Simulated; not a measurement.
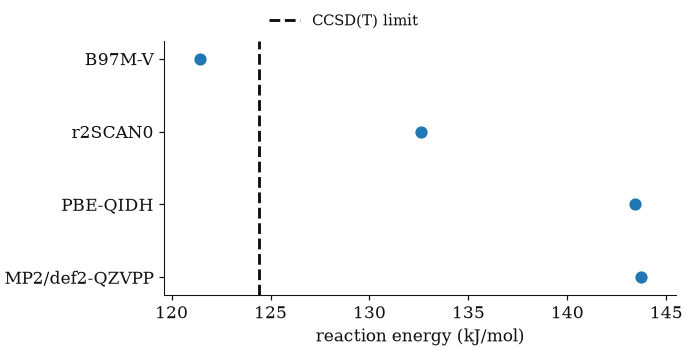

Electronic reaction energy of CH₆BClGe (B[CH2][GeH2][Cl]) → CH₅B (BC) + GeHCl ([Cl][GeH]) [singlet] (SMILES in brackets) at several levels (functionals in def2-TZVPP unless a basis is named), isolated molecules at PBE0-D4 triple-zeta geometries, minima by their frequencies, no zero-point or thermal terms. The line is frozen-core CCSD(T) at the basis limit (MP2 extrapolated from triple and quadruple zeta, plus CCSD(T) less MP2 in a smaller set). PBE-QIDH holds a correlation term that converges slowly with the basis, so part of the distance to the limit is basis error. No dispersion term is added to r2SCAN0 and PBE-QIDH. The distance of MP2/def2-QZVPP to the limit includes basis error. The limit lies 9.1 kJ/mol from CCSD(T)/def2-TZVPP, so the line itself is uncertain by a part of that.

Q: Which level comes closest to the line (CCSD(T) limit), and which misses most?

A: Closest B97M-V (121.4 kJ/mol), against 124.4 kJ/mol; farthest MP2/def2-QZVPP (143.7 kJ/mol).

Q: What range do the values span, the line included?

A: From 121.4 kJ/mol (B97M-V) to 143.7 kJ/mol (MP2/def2-QZVPP).

Note: no scalar relativity up to krypton; outer-core shells are correlated without core-valence functions, which makes the correlated values less sure; one conformer of each flexible molecule.
